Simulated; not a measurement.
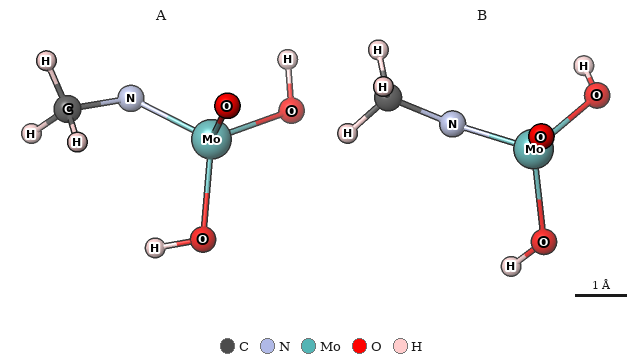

Two geometries of CH5MoNO3 (coarse preliminary run), drawn at one scale. One is the start of a relaxation, the other its converged end. Style: ball-and-stick. Shown face on.

These are results of an electronic-structure code, RKS PBE-D4/def2-SVP, not measurements. (force threshold 0.03 eV/Å; at most 200 steps)

Question: Which one is relaxed?

Answer: Structure B is the relaxed one. The start comes from a force field. The largest move after the best rigid fit is that of an H atom, 1.17 Å. By element the largest moves are H 1.17 Å, O 0.64 Å, N 0.63 Å, Mo 0.27 Å, C 0.23 Å. Near-neighbour distances that change, for instance: H–Mo 2.800 → 3.367 Å, Mo–O 1.894 → 1.704 Å, Mo–N 1.914 → 1.747 Å, Mo–O 2.037 → 1.901 Å. Among the angles between lasting bonds that change: C–N–Mo 119.2° → 150.3°, Mo–O–H 104.1° → 122.0°, H–C–H 114.2° → 108.3°. Among other motions, groups turn about Mo–O by about 60°, Mo–N by about 60°. The energy falls by 230.7 kJ/mol in 12 geometry steps. The largest force component goes from 5 to 0.019 eV/Å. The run took 24 s on 4 threads of Arm Neoverse V2, on a shared host.
